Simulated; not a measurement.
## Geometry relaxation of SnF4 (part 1 of 2)

SnF4 (I4/mmm, 5 atoms in the cell), computed with DFT PBE, scalar-relativistic, plane waves, PAW, no spin polarisation.

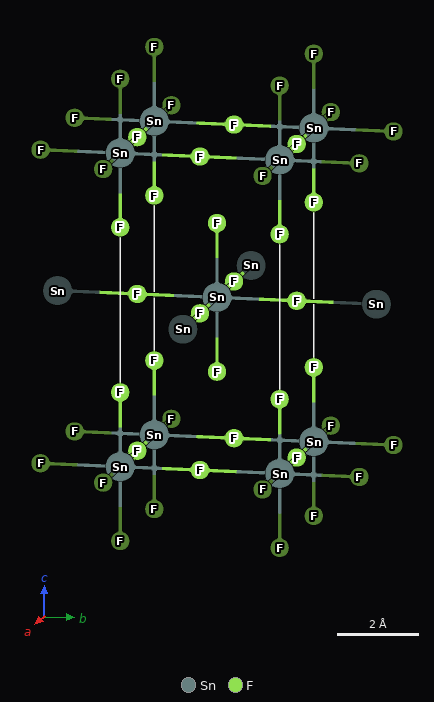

Fig. 1: The input geometry (ball-and-stick view of the cell 2 times as large as that of the calculation, set on its symmetry axes, seen slightly off an axis; neighbours outside the cell are drawn fainter). An atom can appear more than once, as a periodic image.

**Input**
```yaml
crystal:
  lattice:
    - [-2.0233328671, 2.0233328671, 3.9715419892]
    - [2.0233328671, -2.0233328671, 3.9715419892]
    - [2.0233328671, 2.0233328671, -3.9715419892]
  atoms:
    - { symbol: Sn, position: [0.0, 0.0, 0.0] }
    - { symbol: F, position: [0.5, 0.0, 0.5] }
    - { symbol: F, position: [0.0, 0.5, 0.5] }
    - { symbol: F, position: [0.237, 0.237, 0.0] }
    - { symbol: F, position: [0.763, 0.763, 0.0] }
basis:
  ecutwfc: 420
  ecutrho_ratio: 4
kpoints:
  mp_grid: { grid: [8, 8, 8] }
hamiltonian:
  xc: pbe
scf:
  occupations: { method: gaussian, width: 0.05 }
output:
  forces: true
  stress: true
  eigenvalues: true
relax:
  f_tol: 0.015
  max_steps: 40
  cell: { stress_tol: 0.15, fix: [volume] }
```

Command:
```bash
dft run input.yaml --threads 4 --pin off --max-ram 8192MiB --backend cpu --events-out ev --progress --plain --runs-dir out
```

**The program's output**
```
Engine: dft, aarch64-unknown-linux-gnu
Pseudopotentials: kind: paw
Pseudopotential: Sn, paw, valence charge 14, recommended cutoff 420 eV (normal), Sn.paw
Pseudopotential: F, paw, valence charge 7, recommended cutoff 420 eV (normal), F.paw
Functional definition: PBE
  parameter kappa = 0.804
  parameter beta = 0.06672455060314922
  exchange = pbe_x(kappa = kappa, mu = beta*pi^2/3)
  correlation = pbe_c(beta = beta)
Crystal: 5 atoms, lattice volume = 65.036 Å³
Basis set: ecut = 420 eV, 1273 PW (Γ), exchange–correlation on 72×72×72 points (8 copies of the dense FFT grid, shifted against one another)
Bands: 26, of which v1, the nominal top of the filled ones, is band 21 counted from 1 (20 counted from 0)
Symmetry: 16 space group operations
Space group: I4/mmm (ITA 139), of the structure as read, at distance tolerance 4.0e-5 Å
k-points: 59 of 512
Non-local potential: Sn, projectors of the file, l = 0: 2, l = 1: 2, l = 2: 2, l = 3: 2
Non-local potential: F, projectors of the file, l = 0: 2, l = 1: 2, l = 2: 1
PAW form: soft (Blöchl's): semilocal exchange-correlation on the pseudo side does not see the compensation charge
PAW one-centre angular grid: Sn, 590 points (default); XC on 64 Gauss nodes
PAW one-centre angular grid: F, 110 points (default); XC on 64 Gauss nodes
Initial density: superposition of atomic densities (neutral atoms: chi_scale 0, normalization atom), corrected by the library's trained network
Initial wavefunctions: pseudopotential atomic-orbital guess
Functional: x = pbe(κ = 0.804, μ = 0.2195149727645171), c = pbe(β = 0.06672455060314922)
SCF iter   1: F=—  HF=-9258.209998 eV  |F-HF|=—  |Δ(HF+E_count)|=         —  Δρ=2.22e-3  dr2=2.95e-3  ethr=1.77e-3  ⟨swp⟩=6.1  Hψ=7324  notcnv=0
preconditioner: auto → none  [insulator: Δε(μ)=3.565 eV  Ē_g=20.619 eV  σ=0.050 eV  W_gap=1.00  n_scr=14 (ndim 8)  ℏωp=29.8 eV  f_vac=0.108  D(μ)=0.00/eV (n_scr^D=0)  ε∞_Penn≈3.1]
SCF iter   2: F=—  HF=-9258.211692 eV  |F-HF|=—  |Δ(HF+E_count)|=   1.69e-3  Δρ=2.25e-3  dr2=1.55e-3  ethr=7.02e-6  ⟨swp⟩=2.0  Hψ=3436  notcnv=0  defer=49
SCF iter   3: F=—  HF=-9258.211462 eV  |F-HF|=—  |Δ(HF+E_count)|=   2.30e-4  Δρ=6.96e-4  dr2=1.42e-4  ethr=3.70e-6  ⟨swp⟩=2.0  Hψ=2115  notcnv=0  defer=49
SCF iter   4: F=—  HF=-9258.211564 eV  |F-HF|=—  |Δ(HF+E_count)|=   1.02e-4  Δρ=1.48e-4  dr2=5.47e-6  ethr=3.39e-7  ⟨swp⟩=2.4  Hψ=2443  notcnv=0  defer=49
SCF iter   5: F=—  HF=-9258.211668 eV  |F-HF|=—  |Δ(HF+E_count)|=   1.04e-4  Δρ=4.77e-5  dr2=5.04e-7  ethr=1.30e-8  ⟨swp⟩=2.0  Hψ=2574  notcnv=0  defer=49
SCF iter   6: F=—  HF=-9258.211668 eV  |F-HF|=—  |Δ(HF+E_count)|=   4.02e-7  Δρ=2.03e-5  dr2=1.20e-7  ethr=2.38e-10  ⟨swp⟩=8.8  Hψ=7085  notcnv=0
SCF iter   7: F=-9258.211668 eV  HF=-9258.211668 eV  |F-HF|=5.42e-10  |Δ(HF+E_count)|=   8.23e-8  Δρ=2.98e-6  dr2=3.01e-9  ethr=2.38e-10  ⟨swp⟩=5.7  Hψ=5957  notcnv=0
SCF 1 converged in 7 iterations: F = -9258.211668 eV  dr2 = 3.01e-9
  greatest PAW one-centre occupation: 0.996 electrons in one spin orbital (limit 2), on the Sn atom at site 0 (counted from 0), in its partial waves of l = 2
relax step   1: F+E_penalty+E_count = -9258.21166842 eV  Δ(F+E_penalty+E_count) = +0.000e0 eV  max|allowed force component| = 5.731e-1 eV/Å  Δτ_max = 0.0000 Å  P = +8.359 GPa  Ω = 65.036 Å³  fix = [volume]  reactions: volume +8.359 GPa  (7 SCF iters, dr2 threshold 1.00e-7 eV, accepted)
Basis set: ecut = 420 eV, 1257 PW (Γ), exchange–correlation on 72×72×72 points (8 copies of the dense FFT grid, shifted against one another)
Initial density: handed on by an earlier stage of this run
Initial wavefunctions: those handed on with the density
iter 1 solved again at ethr=3.13e-5 eV; its pass at ethr=3.10e-3 eV (dr2=1.31e-2 eV) is discarded
SCF iter   1: F=—  HF=-9258.249658 eV  |F-HF|=—  |Δ(HF+E_count)|=         —  Δρ=1.27e-2  dr2=1.29e-2  ethr=3.13e-5  ⟨swp⟩=2.0  Hψ=8224  notcnv=0
preconditioner: auto → none  [insulator: Δε(μ)=3.340 eV  Ē_g=20.393 eV  σ=0.050 eV  W_gap=1.00  n_scr=14 (ndim 8)  ℏωp=29.8 eV  f_vac=0.100  D(μ)=0.00/eV (n_scr^D=0)  ε∞_Penn≈3.1]
SCF iter   2: F=—  HF=-9258.251160 eV  |F-HF|=—  |Δ(HF+E_count)|=   1.50e-3  Δρ=5.90e-3  dr2=2.44e-3  ethr=3.08e-5  ⟨swp⟩=2.7  Hψ=2684  notcnv=0
SCF iter   3: F=—  HF=-9258.252475 eV  |F-HF|=—  |Δ(HF+E_count)|=   1.32e-3  Δρ=1.74e-3  dr2=6.99e-4  ethr=5.81e-6  ⟨swp⟩=2.0  Hψ=2112  notcnv=0
SCF iter   4: F=—  HF=-9258.252365 eV  |F-HF|=—  |Δ(HF+E_count)|=   1.10e-4  Δρ=4.57e-4  dr2=5.50e-5  ethr=1.66e-6  ⟨swp⟩=2.0  Hψ=2596  notcnv=0
SCF iter   5: F=—  HF=-9258.252340 eV  |F-HF|=—  |Δ(HF+E_count)|=   2.50e-5  Δρ=1.61e-4  dr2=8.90e-6  ethr=1.31e-7  ⟨swp⟩=2.0  Hψ=2337  notcnv=0
SCF iter   6: F=-9258.252338 eV  HF=-9258.252338 eV  |F-HF|=3.09e-8  |Δ(HF+E_count)|=   2.01e-6  Δρ=3.55e-5  dr2=2.28e-7  ethr=1.19e-9  ⟨swp⟩=4.8  Hψ=7739  notcnv=0
SCF 2 converged in 6 iterations: F = -9258.252338 eV  dr2 = 2.28e-7
relax step   2: F+E_penalty+E_count = -9258.25233835 eV  Δ(F+E_penalty+E_count) = -4.067e-2 eV  max|allowed force component| = 1.151e-1 eV/Å  Δτ_max = 0.0578 Å  P = +4.806 GPa  Ω = 65.036 Å³  energy of the carried Pulay correction = +1.106e-16 eV  fix = [volume]  reactions: volume +4.806 GPa  (6 SCF iters, dr2 threshold 5.00e-7 eV, accepted)
iter 1 solved again at ethr=1.09e-6 eV; its pass at ethr=3.10e-3 eV (dr2=4.59e-4 eV) is discarded
SCF iter   1: F=—  HF=-9258.253349 eV  |F-HF|=—  |Δ(HF+E_count)|=         —  Δρ=2.28e-3  dr2=4.13e-4  ethr=1.09e-6  ⟨swp⟩=2.2  Hψ=7864  notcnv=0
preconditioner: auto → none  [insulator: Δε(μ)=3.283 eV  Ē_g=20.364 eV  σ=0.050 eV  W_gap=1.00  n_scr=14 (ndim 8)  ℏωp=29.8 eV  f_vac=0.094  D(μ)=0.00/eV (n_scr^D=0)  ε∞_Penn≈3.1]
SCF iter   2: F=—  HF=-9258.253354 eV  |F-HF|=—  |Δ(HF+E_count)|=   5.27e-6  Δρ=1.05e-3  dr2=7.87e-5  ethr=9.84e-7  ⟨swp⟩=2.3  Hψ=2225  notcnv=0
SCF iter   3: F=—  HF=-9258.253395 eV  |F-HF|=—  |Δ(HF+E_count)|=   4.11e-5  Δρ=3.52e-4  dr2=2.87e-5  ethr=1.87e-7  ⟨swp⟩=2.0  Hψ=2424  notcnv=0
SCF iter   4: F=—  HF=-9258.253391 eV  |F-HF|=—  |Δ(HF+E_count)|=   4.61e-6  Δρ=8.81e-5  dr2=1.91e-6  ethr=6.84e-8  ⟨swp⟩=2.0  Hψ=2599  notcnv=0
SCF iter   5: F=-9258.253390 eV  HF=-9258.253390 eV  |F-HF|=2.38e-7  |Δ(HF+E_count)|=   2.08e-8  Δρ=2.92e-5  dr2=2.90e-7  ethr=1.19e-9  ⟨swp⟩=6.2  Hψ=6566  notcnv=0
SCF 3 converged in 5 iterations: F = -9258.253390 eV  dr2 = 2.90e-7
relax step   3: F+E_penalty+E_count = -9258.25339026 eV  Δ(F+E_penalty+E_count) = -1.052e-3 eV  max|allowed force component| = 1.730e-2 eV/Å  Δτ_max = 0.0102 Å  P = +4.193 GPa  Ω = 65.036 Å³  energy of the carried Pulay correction = +1.106e-16 eV  fix = [volume]  reactions: volume +4.193 GPa  (5 SCF iters, dr2 threshold 5.00e-7 eV, accepted)
iter 1 solved again at ethr=1.37e-8 eV; its pass at ethr=3.10e-3 eV (dr2=5.76e-6 eV) is discarded
SCF iter   1: F=—  HF=-9258.253439 eV  |F-HF|=—  |Δ(HF+E_count)|=         —  Δρ=2.44e-4  dr2=5.69e-6  ethr=1.37e-8  ⟨swp⟩=2.3  Hψ=7011  notcnv=0
preconditioner: auto → none  [insulator: Δε(μ)=3.271 eV  Ē_g=20.362 eV  σ=0.050 eV  W_gap=1.00  n_scr=14 (ndim 8)  ℏωp=29.8 eV  f_vac=0.093  D(μ)=0.00/eV (n_scr^D=0)  ε∞_Penn≈3.1]
SCF iter   2: F=—  HF=-9258.253401 eV  |F-HF|=—  |Δ(HF+E_count)|=   3.87e-5  Δρ=1.08e-4  dr2=1.09e-6  ethr=1.35e-8  ⟨swp⟩=2.0  Hψ=2584  notcnv=0
SCF iter   3: F=—  HF=-9258.253401 eV  |F-HF|=—  |Δ(HF+E_count)|=   3.80e-7  Δρ=5.34e-5  dr2=5.75e-7  ethr=2.59e-9  ⟨swp⟩=2.0  Hψ=2206  notcnv=0
SCF iter   4: F=—  HF=-9258.253401 eV  |F-HF|=—  |Δ(HF+E_count)|=   5.49e-8  Δρ=1.32e-5  dr2=2.60e-8  ethr=1.37e-9  ⟨swp⟩=2.0  Hψ=2231  notcnv=0
SCF iter   5: F=-9258.253401 eV  HF=-9258.253401 eV  |F-HF|=1.42e-9  |Δ(HF+E_count)|=   4.91e-9  Δρ=3.35e-6  dr2=2.65e-9  ethr=4.45e-11  ⟨swp⟩=4.0  Hψ=4958  notcnv=0
SCF 4 converged in 5 iterations: F = -9258.253401 eV  dr2 = 2.65e-9
relax step   4: F+E_penalty+E_count = -9258.25340105 eV  Δ(F+E_penalty+E_count) = -1.079e-5 eV  max|allowed force component| = 6.986e-3 eV/Å  Δτ_max = 0.0010 Å  P = +4.114 GPa  Ω = 65.036 Å³  energy of the carried Pulay correction = +2.211e-16 eV  fix = [volume]  reactions: volume +4.114 GPa  (5 SCF iters, dr2 threshold 1.87e-8 eV, accepted)
Initial wavefunctions: pseudopotential atomic-orbital guess (no wavefunctions were taken with the density)
iter 1 solved again at ethr=9.48e-8 eV; its pass at ethr=3.10e-3 eV (dr2=3.98e-5 eV) is discarded
SCF iter   1: F=—  HF=-9258.256066 eV  |F-HF|=—  |Δ(HF+E_count)|=         —  Δρ=2.66e-4  dr2=5.30e-6  ethr=9.48e-8  ⟨swp⟩=3.2  Hψ=11627  notcnv=0
preconditioner: auto → none  [insulator: Δε(μ)=3.270 eV  Ē_g=20.362 eV  σ=0.050 eV  W_gap=1.00  n_scr=14 (ndim 8)  ℏωp=29.8 eV  f_vac=0.093  D(μ)=0.00/eV (n_scr^D=0)  ε∞_Penn≈3.1]
SCF iter   2: F=—  HF=-9258.256134 eV  |F-HF|=—  |Δ(HF+E_count)|=   6.77e-5  Δρ=1.27e-4  dr2=1.55e-6  ethr=1.26e-8  ⟨swp⟩=2.0  Hψ=2136  notcnv=0
SCF iter   3: F=—  HF=-9258.256168 eV  |F-HF|=—  |Δ(HF+E_count)|=   3.39e-5  Δρ=6.38e-5  dr2=1.16e-6  ethr=3.70e-9  ⟨swp⟩=2.0  Hψ=2596  notcnv=0
SCF iter   4: F=—  HF=-9258.256171 eV  |F-HF|=—  |Δ(HF+E_count)|=   2.87e-6  Δρ=7.88e-6  dr2=1.65e-8  ethr=2.77e-9  ⟨swp⟩=2.0  Hψ=2227  notcnv=0
SCF iter   5: F=—  HF=-9258.256171 eV  |F-HF|=—  |Δ(HF+E_count)|=   3.29e-8  Δρ=3.05e-6  dr2=1.17e-9  ethr=3.92e-11  ⟨swp⟩=2.1  Hψ=2616  notcnv=0
SCF iter   6: F=-9258.256171 eV  HF=-9258.256171 eV  |F-HF|=2.40e-10  |Δ(HF+E_count)|=   9.88e-9  Δρ=6.37e-7  dr2=5.80e-11  ethr=1.07e-12  ⟨swp⟩=4.3  Hψ=5001  notcnv=0
SCF 5 converged in 6 iterations: F = -9258.256171 eV  dr2 = 5.80e-11
relax step   5: F+E_penalty+E_count = -9258.25617074 eV  Δ(F+E_penalty+E_count) = -2.770e-3 eV  max|allowed force component| = 6.278e-3 eV/Å  Δτ_max = 0.0000 Å  P = +4.187 GPa  Ω = 65.036 Å³  fix = [volume]  reactions: volume +4.187 GPa  stress off target by 3.73e-1 GPa on what of the cell is left free  SCF on the basis re-selected at this cell (its energy is not comparable with the rows above)  (6 SCF iters)
basis re-selected at this cell: Δ(F+E_penalty+E_count) = -2.770e-3 eV, ΔP = +0.072 GPa vs the last step (what re-selecting the basis moved, of the pressure what is left beyond the Pulay correction that the steps carried, after the strain that the cell walked since its last selection, with what the two solves' SCF thresholds leave and, on support functions, any second-order correction that the steps lacked; it is no measure of the basis error at this ecutwfc). This SCF's stress stands 3.73e-1 GPa from its target on what of the cell is left free (relax.cell.stress_tol is 1.50e-1 GPa) and its largest allowed force component is 6.28e-3 eV/Å (relax.f_tol is 1.50e-2 eV/Å): not within both, so this SCF does not close the relaxation
Basis set: ecut = 420 eV, 1241 PW (Γ), exchange–correlation on 72×72×72 points (8 copies of the dense FFT grid, shifted against one another)
iter 1 solved again at ethr=1.93e-7 eV; its pass at ethr=3.10e-3 eV (dr2=8.12e-5 eV) is discarded
SCF iter   1: F=—  HF=-9258.256391 eV  |F-HF|=—  |Δ(HF+E_count)|=         —  Δρ=8.59e-4  dr2=6.08e-5  ethr=1.93e-7  ⟨swp⟩=3.0  Hψ=8321  notcnv=0
preconditioner: auto → none  [insulator: Δε(μ)=3.274 eV  Ē_g=20.349 eV  σ=0.050 eV  W_gap=1.00  n_scr=14 (ndim 8)  ℏωp=29.8 eV  f_vac=0.093  D(μ)=0.00/eV (n_scr^D=0)  ε∞_Penn≈3.2]
SCF iter   2: F=—  HF=-9258.256356 eV  |F-HF|=—  |Δ(HF+E_count)|=   3.53e-5  Δρ=4.05e-4  dr2=1.27e-5  ethr=1.45e-7  ⟨swp⟩=2.1  Hψ=2143  notcnv=0
SCF iter   3: F=—  HF=-9258.256362 eV  |F-HF|=—  |Δ(HF+E_count)|=   6.25e-6  Δρ=8.49e-5  dr2=2.18e-6  ethr=3.02e-8  ⟨swp⟩=2.9  Hψ=2712  notcnv=0
SCF iter   4: F=-9258.256361 eV  HF=-9258.256362 eV  |F-HF|=1.60e-7  |Δ(HF+E_count)|=   4.61e-7  Δρ=2.53e-5  dr2=2.27e-7  ethr=8.29e-10  ⟨swp⟩=3.2  Hψ=6468  notcnv=0
SCF 6 converged in 4 iterations: F = -9258.256361 eV  dr2 = 2.27e-7
relax step   6: F+E_penalty+E_count = -9258.25636135 eV  Δ(F+E_penalty+E_count) = -1.906e-4 eV  max|allowed force component| = 7.589e-4 eV/Å  Δτ_max = 0.0038 Å  P = +4.023 GPa  Ω = 65.036 Å³  energy of the carried Pulay correction = -5.490e-5 eV  fix = [volume]  reactions: volume +4.023 GPa  (4 SCF iters, dr2 threshold 3.48e-7 eV, accepted)
iter 1 solved again at ethr=8.76e-8 eV; its pass at ethr=3.10e-3 eV (dr2=3.68e-5 eV) is discarded
SCF iter   1: F=—  HF=-9258.256613 eV  |F-HF|=—  |Δ(HF+E_count)|=         —  Δρ=3.54e-5  dr2=3.41e-7  ethr=8.76e-8  ⟨swp⟩=3.1  Hψ=11620  notcnv=0
preconditioner: auto → none  [insulator: Δε(μ)=3.275 eV  Ē_g=20.350 eV  σ=0.050 eV  W_gap=1.00  n_scr=14 (ndim 8)  ℏωp=29.8 eV  f_vac=0.092  D(μ)=0.00/eV (n_scr^D=0)  ε∞_Penn≈3.2]
SCF iter   2: F=—  HF=-9258.256567 eV  |F-HF|=—  |Δ(HF+E_count)|=   4.60e-5  Δρ=2.17e-5  dr2=1.86e-7  ethr=8.13e-10  ⟨swp⟩=2.0  Hψ=2720  notcnv=0
SCF iter   3: F=—  HF=-9258.256567 eV  |F-HF|=—  |Δ(HF+E_count)|=   3.78e-8  Δρ=8.18e-6  dr2=6.65e-9  ethr=4.43e-10  ⟨swp⟩=2.0  Hψ=2134  notcnv=0
SCF iter   4: F=—  HF=-9258.256567 eV  |F-HF|=—  |Δ(HF+E_count)|=   1.86e-8  Δρ=2.92e-6  dr2=1.98e-9  ethr=1.58e-11  ⟨swp⟩=2.4  Hψ=2654  notcnv=0
SCF iter   5: F=-9258.256567 eV  HF=-9258.256567 eV  |F-HF|=1.27e-11  |Δ(HF+E_count)|=  8.86e-10  Δρ=4.88e-7  dr2=9.10e-11  ethr=1.07e-12  ⟨swp⟩=3.1  Hψ=5947  notcnv=0
SCF 7 converged in 5 iterations: F = -9258.256567 eV  dr2 = 9.10e-11
relax step   7: F+E_penalty+E_count = -9258.25656658 eV  Δ(F+E_penalty+E_count) = -2.052e-4 eV  max|allowed force component| = 4.975e-4 eV/Å  Δτ_max = 0.0000 Å  P = +4.027 GPa  Ω = 65.036 Å³  fix = [volume]  reactions: volume +4.027 GPa  stress off target by 4.36e-2 GPa on what of the cell is left free  SCF on the basis re-selected at this cell (its energy is not comparable with the rows above)  (5 SCF iters)
```

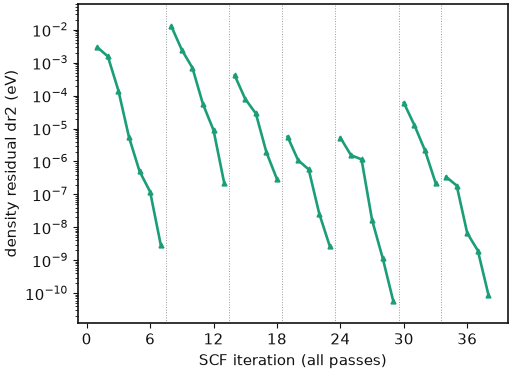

Fig. 2: Convergence of the self-consistent field: density residual dr2 against the SCF iteration. The dotted lines part the SCF passes of the relaxation: geometry steps, rejected trials and re-solves on a re-selected basis. The 7 passes take 4 to 7 iterations each, 38 in all.

Timing: the PBE fixed-volume relaxation behind this (5 atoms in its input) took 10 s (wall time) on 4 threads of Arm Neoverse V2, with a peak memory of 0.43 GiB. The host was shared, and the program was a development build.
